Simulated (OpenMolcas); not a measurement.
# triplet SiH2, step by step

Aim: the energy (UHF/6-31G*), then the energy (CASSCF(2,2)/6-31G*), then a single-point energy (CASPT2(2,2)/6-31G*), then a single-point energy (SC-NEVPT2(2,2)/6-31G*), then the energy (MRCI(2,2)/6-31G*) of triplet SiH2. 

The calculation is run with OpenMolcas 26.06.

### Step 1. The system as given

SiH2: 3 atoms, total charge 0, spin state triplet. SMILES of the parent species: `[H][Si][H]`. The coordinates come from a GFN2-xTB relaxation. That shape belongs to the parent species and isn't relaxed for this state.

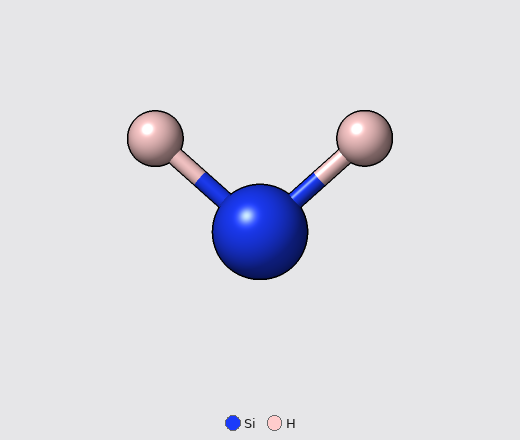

The structure, seen from a chosen angle (silicon blue, hydrogen pink).

### Step 2. A single-point energy at UHF/6-31G(d) (spherical functions) (run 1)

step1.input

```
* H2Si Hartree-Fock

&GATEWAY
  BasLib=$CurrDir
  Coord
  3
  angstrom
  Si       0.005220      -0.008160      -0.655700
  H        1.110230      -0.020010       0.337410
  H       -1.115450       0.028170       0.318290
  Basis=6-31Gs
  Group=NoSym

&SEWARD

&SCF
  UHF
  Spin=3
  Scramble=0.25
  PrOrbitals=1 1
```

The basis set 6-31G* is read from a file made from the Basis Set Exchange's data (not shown).

Launch:

```
$ export MOLCAS_MEM=1860
$ pymolcas step1.input > step1.log
```

What it wrote:

```text
--- Start Module: gateway ---
[...]
--- Stop Module: gateway /rc=_RC_ALL_IS_WELL_ ---
--- Start Module: seward ---
[...]
      Basis functions           22
--- Stop Module: seward /rc=_RC_ALL_IS_WELL_ ---
--- Start Module: scf ---
[...]
       Convergence after  14 Iterations
[...]
::    Total SCF energy                               -289.9822286340
[...]
      Total spin, S                                     1.0014008881
[...]
      Total electronic charge=   16.000000
      Total            charge=   -0.000000
[...]
      Dipole Moment (debye):
      Origin of the operator (angstrom)=    0.0047   -0.0073   -0.5896
                   X=  6.7373E-03               Y= -1.1497E-02               Z= -9.2493E-01           Total=  9.2503E-01
      Quadrupole Moment (debye*angstrom):
[...]
--- Stop Module: scf /rc=_RC_ALL_IS_WELL_ ---
[...]
```

It took 1.9 s on 1 thread of Arm Neoverse V1, shared host; peak memory 0.37 GiB.

### Step 3. A single-point energy at CASSCF(2,2)/6-31G(d) (spherical functions) (run 2)

step2.inp

```
* H2Si CASSCF
>>> EXPORT MOLCAS_PRINT=2
&GATEWAY
BASLIB=$CurrDir
COORD
3
angstrom
Si       0.005220      -0.008160      -0.655700
H        1.110230      -0.020010       0.337410
H       -1.115450       0.028170       0.318290
BASIS=6-31Gs
GROUP=NoSym
&SEWARD
&RASSCF
FILEORB=$CurrDir/step1.UnaOrb
SPIN=3
NACTEL=2 0 0
INACTIVE=7
RAS2=2
ORBLISTING=Nothing
ORBAPPEAR=Compact
```

The basis set 6-31G* is read from a file made from the Basis Set Exchange's data (not shown).

Launch:

```
$ export MOLCAS_MEM=1860
$ pymolcas step2.inp > step2.log
```

What it wrote:

```text
--- Start Module: gateway ---
[...]
--- Stop Module: gateway /rc=_RC_ALL_IS_WELL_ ---
--- Start Module: seward ---
[...]
      Basis functions           22
--- Stop Module: seward /rc=_RC_ALL_IS_WELL_ ---
--- Start Module: rasscf ---
[...]
      Number of active orbitals                  2
[...]
      Spin quantum number                      1.0
[...]
      Active orbitals                            2
[...]
      Number of CSFs                             1
[...]
      Number of root(s) required                 1
[...]
      Convergence after  7 iterations
[...]
      printout of CI-coefficients larger than  0.05 for root  1
      energy=    -289.980780
      conf/sym  11     Coeff  Weight
             1  uu   1.00000 1.00000
      Natural orbitals and occupation numbers for root  1
      sym 1:   1.000000   1.000000
      ************************************************************************************************************************
      *                                                    Final results                                                     *
[...]
::    RASSCF root number  1 Total energy:   -289.98077962
[...]
      Total electronic charge=   16.000000
      Total            charge=   -0.000000
[...]
      Dipole Moment (debye):
      Origin of the operator (angstrom)=    0.0047   -0.0073   -0.5896
                   X=  6.8275E-03               Y= -1.1646E-02               Z= -9.3691E-01           Total=  9.3701E-01
      Quadrupole Moment (debye*angstrom):
[...]
--- Stop Module: rasscf /rc=_RC_ALL_IS_WELL_ ---
[...]
```

It took 1.8 s on 1 thread of Arm Neoverse V1, shared host; peak memory 0.37 GiB.

### Step 4. The energy at CASPT2(2,2)/6-31G(d) (spherical functions) (run 3)

step3.inp

```
* H2Si CASPT2

&gateway
 baslib = $CurrDir
 coord
 3
 angstrom
 Si       0.005220      -0.008160      -0.655700
 H        1.110230      -0.020010       0.337410
 H       -1.115450       0.028170       0.318290
 basis = 6-31Gs
 group = NoSym

&seward

&rasscf
 fileorb = $CurrDir/step2.RasOrb
 spin = 3
 nactel = 2 0 0
 inactive = 7
 ras2 = 2
 orblisting = Nothing
 orbappear = Compact

&caspt2
 imaginary = 0.1
 frozen = 5
```

The basis set 6-31G* is read from a file made from the Basis Set Exchange's data (not shown).

Launch:

```
$ export MOLCAS_MEM=1860
$ pymolcas step3.inp > step3.log
```

What it wrote:

```text
--- Start Module: gateway ---
[...]
--- Stop Module: gateway /rc=_RC_ALL_IS_WELL_ ---
[...]
      Basis functions           22
[...]
--- Start Module: rasscf ---
[...]
      Number of active orbitals                  2
[...]
      Spin quantum number                      1.0
[...]
      Active orbitals                            2
[...]
      Number of CSFs                             1
[...]
      Number of root(s) required                 1
[...]
      Convergence after  4 iterations
[...]
      printout of CI-coefficients larger than  0.05 for root  1
      energy=    -289.980780
      conf/sym  11     Coeff  Weight
             1  uu   1.00000 1.00000
      Natural orbitals and occupation numbers for root  1
      sym 1:   1.000000   1.000000
      ************************************************************************************************************************
      *                                                    Final results                                                     *
[...]
::    RASSCF root number  1 Total energy:   -289.98077962
[...]
      Total electronic charge=   16.000000
      Total            charge=   -0.000000
[...]
      Dipole Moment (debye):
      Origin of the operator (angstrom)=    0.0047   -0.0073   -0.5896
                   X=  6.8242E-03               Y= -1.1646E-02               Z= -9.3690E-01           Total=  9.3700E-01
      Quadrupole Moment (debye*angstrom):
[...]
--- Stop Module: rasscf /rc=_RC_ALL_IS_WELL_ ---
--- Start Module: caspt2 ---
[...]
      E2 (Variational):          -0.0556915449
      Total energy:            -290.0364711657
[...]
      Reference weight:           0.97292
[...]
::    CASPT2 Root  1     Total energy:   -290.03647117
[...]
--- Stop Module: caspt2 /rc=_RC_ALL_IS_WELL_ ---
[...]
```

Wall time 1.8 s (1 thread of Arm Neoverse V1, shared host); peak memory 0.37 GiB.

### Step 5. A single-point energy at SC-NEVPT2(2,2)/6-31G(d) (spherical functions) (run 4)

step4.input

```
&GATEWAY
BASLIB = $CurrDir
COORD
3
angstrom
Si       0.005220      -0.008160      -0.655700
H        1.110230      -0.020010       0.337410
H       -1.115450       0.028170       0.318290
BASIS = 6-31Gs
GROUP = NoSym
&SEWARD
&RASSCF
FILEORB = $CurrDir/step2.RasOrb
SPIN = 3
NACTEL = 2 0 0
INACTIVE = 7
RAS2 = 2
ORBLISTING = Nothing
ORBAPPEAR = Compact
&CASPT2
SC-NEVPT2
FROZEN = 5
```

The basis set 6-31G* is read from a file made from the Basis Set Exchange's data (not shown).

Launch:

```
$ export MOLCAS_MEM=1860
$ pymolcas step4.input > step4.log
```

What it wrote:

```text
--- Start Module: gateway ---

                                              &GATEWAY

                       available to each process: 1.9 GB of memory, 1 thread

 Basis Set     1 Label: SI.6-31GS
 Basis set is read from library:.
 basistype.tbl is not found

 Basis Set     2 Label: H.6-31GS
 Basis set is read from library:.
 basistype.tbl is not found

++    Symmetry information:
      ---------------------

                    Character Table for C1

[... 204 lines left out ...]
      Note: transformation to natural orbitals
[... 7 lines left out ...]
      Natural orbitals and occupation numbers for root  1
[... 20 lines left out ...]
      Final state energy(ies):
[... 60 lines left out ...]
      Natural orbitals for root   1 are written to the RASORB.1 file
[... 75 lines left out ...]
 Compute H0 matrices for state    1
[... 14 lines left out ...]
--- Stop Module: caspt2 /rc=-6 ---

.########################.
.# Non-zero return code #.
.########################.

    Timing: Wall=1.55 User=1.13 System=0.41
```

Run time: 1.8 s. Hardware: 1 thread of Arm Neoverse V1, shared host; peak memory 0.37 GiB.

The program stopped with an error.

### Step 6. A single-point energy at MRCI(2,2)/6-31G(d) (spherical functions) (run 5)

step5.input

```
* H2Si MRCI

&GATEWAY
 BASLIB=$CurrDir
 COORD
 3
 angstrom
 Si       0.005220      -0.008160      -0.655700
 H        1.110230      -0.020010       0.337410
 H       -1.115450       0.028170       0.318290
 BASIS=6-31Gs
 GROUP=NoSym

&SEWARD

&RASSCF
 FILEORB=$CurrDir/step2.RasOrb
 SPIN=3
 NACTEL=2 0 0
 INACTIVE=7
 RAS2=2
 ORBLISTING=Nothing
 ORBAPPEAR=Compact

&MOTRA
 LUMORB
 FROZEN=5

&GUGA
 ELECTRONS=6
 SPIN=3
 INACTIVE=2
 ACTIVE=2
 CIALL=1

&MRCI
 SDCI
```

The basis set 6-31G* is read from a file made from the Basis Set Exchange's data (not shown).

Launch:

```
$ export MOLCAS_MEM=1860
$ pymolcas step5.input > step5.log
```

What it wrote:

```text
--- Start Module: gateway ---
[...]
--- Stop Module: gateway /rc=_RC_ALL_IS_WELL_ ---
[...]
      Basis functions           22
[...]
      Number of active orbitals                  2
[...]
      Spin quantum number                      1.0
[...]
      Active orbitals                            2
[...]
      Number of CSFs                             1
[...]
      Number of root(s) required                 1
[...]
      Convergence after  4 iterations
[...]
      printout of CI-coefficients larger than  0.05 for root  1
      energy=    -289.980780
      conf/sym  11     Coeff  Weight
             1  uu   1.00000 1.00000
      Natural orbitals and occupation numbers for root  1
      sym 1:   1.000000   1.000000
      ************************************************************************************************************************
      *                                                    Final results                                                     *
[...]
::    RASSCF root number  1 Total energy:   -289.98077962
[...]
      Dipole Moment (debye):
      Origin of the operator (angstrom)=    0.0047   -0.0073   -0.5896
                   X=  6.8242E-03               Y= -1.1646E-02               Z= -9.3690E-01           Total=  9.3700E-01
      Quadrupole Moment (debye*angstrom):
[...]
--- Start Module: guga ---
[...]
--- Stop Module: guga /rc=_RC_ALL_IS_WELL_ ---
--- Start Module: mrci ---
[...]
       (But an ACPF correction will be computed)
       USE THE DEFAULT ACPF G-VALUE GFAC=  0.33333333333333331
[...]
                      CI ENERGY:  -290.05380128
[...]
                ACPF CORRECTION:    -0.00261022
[...]
      Total electronic charge=   16.000000
      Total            charge=   -0.000000
[...]
     ACPF CORRECTION:     -0.00261022
[...]
  CI State   1     Total energy:   -290.05380128     QDav:     -0.00398659     QACPF:     -0.00261022
[...]
```

It took 1.9 s on 1 thread of Arm Neoverse V1, shared host; peak memory 0.37 GiB.

### Step 7. Results

| quantity | value |
| --- | --- |
| run 1, UHF/6-31G*: total energy | -289.98223 Eh |
| run 1, UHF/6-31G*: dipole moment | 0.93 D |
| run 1, UHF/6-31G*: HOMO energy (highest over α and β) | -8.36 eV |
| run 1, UHF/6-31G*: LUMO energy (lowest over α and β) | 0.11 eV |
| run 1, UHF/6-31G*: ⟨S²⟩ | 2.004 |
| run 2, CASSCF(2,2)/6-31G*: total energy | -289.98078 Eh |
| run 2, CASSCF(2,2)/6-31G*: dipole moment (CASSCF density) | 0.94 D |
| run 3, CASPT2(2,2)/6-31G*: total energy | -290.03647 Eh |
| run 3, CASPT2(2,2)/6-31G*: dipole moment (CASSCF density) | 0.94 D |
| run 5, MRCI(2,2)/6-31G*: total energy | -290.05380 Eh |
| run 5, MRCI(2,2)/6-31G*: dipole moment (CASSCF density) | 0.94 D |
| run 4, SC-NEVPT2(2,2)/6-31G* | no result (crashed) |

Mulliken charges (run 1, UHF/6-31G*) run from -0.08 on H2 to +0.16 on Si1. Mulliken charges (run 5, MRCI(2,2)/6-31G*) of the CASSCF density run from -0.08 on H2 to +0.17 on Si1. 1 of the 5 runs did not end normally.
